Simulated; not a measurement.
```xyz
7
charge -1, multiplicity 1
B    -1.2524    0.2075   -0.9206
N    -0.1718    0.0283   -0.1263
Al    1.1912   -0.1974    0.8756
H    -1.2016    0.1338   -2.1524
H    -2.3779    0.4594   -0.4788
H     2.1748    1.0040    1.3332
H     1.6377   -1.6356    1.4693
```

What structure does this define?

It has 7 atoms: 1 aluminium, 1 boron, 4 hydrogen and 1 nitrogen (AlBH₄N⁻). The point group is C2v. Coordination: 1 B trigonal planar; 1 N linear; 1 Al trigonal planar.

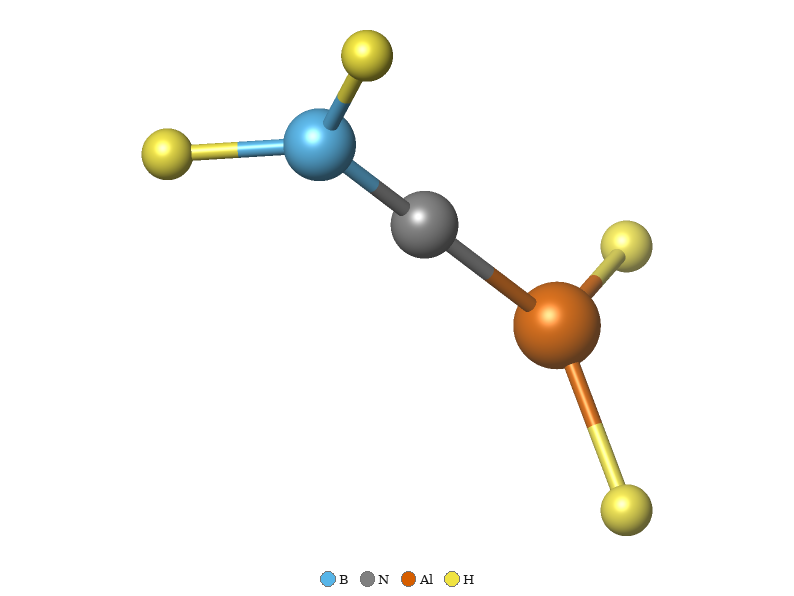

Simulated data, not a measurement (program: the program).

The CCSD(T)/def2-TZVPPD run behind this (7 atoms in its input) took 35 s on 2 threads of Intel Xeon Platinum 8259CL. The host was shared, and the program was a development build.
